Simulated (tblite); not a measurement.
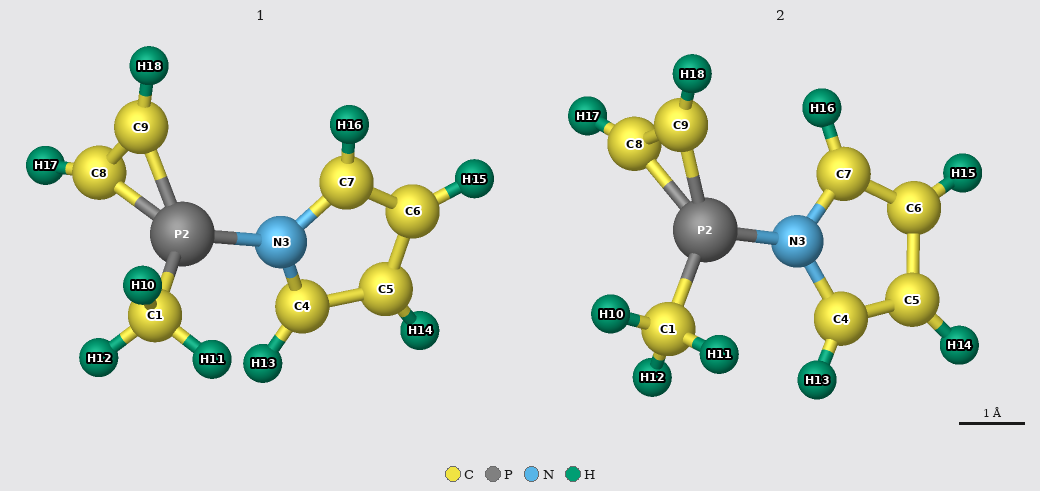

Two geometries of C7H9NP (charge +1), drawn at one scale. One is the start of a relaxation, the other its converged end. A ball-and-stick model, seen at a tilt.

The calculation used GFN2-xTB geometry optimisation, gas phase (tblite 0.8.0). 

Q: Which of the two is the end point?

A: Structure 2 is the relaxed one. After 151 geometry steps the energy has fallen by 49.0 kJ/mol. The atom that moves furthest after the best rigid fit is H16 (1.35 Å). By element the largest moves are H 1.35 Å, C 0.71 Å, P 0.08 Å, N 0.07 Å. Some distances before and after: P2–N3 1.752 → 1.660 Å, N3–C4 1.335 → 1.393 Å, C1–H10 1.135 → 1.090 Å, C4–C5 1.398 → 1.354 Å. Bond angles that change, for instance: C8–C9–H18 148.9° → 141.4°, P2–C9–H18 143.2° → 150.6°, N3–C7–H16 128.1° → 121.0°. Groups turn about P2–N3 by about 55°, C1–P2 by about 50°. Cost: 1.1 s on 1 thread of Arm Neoverse V1, on a shared host.
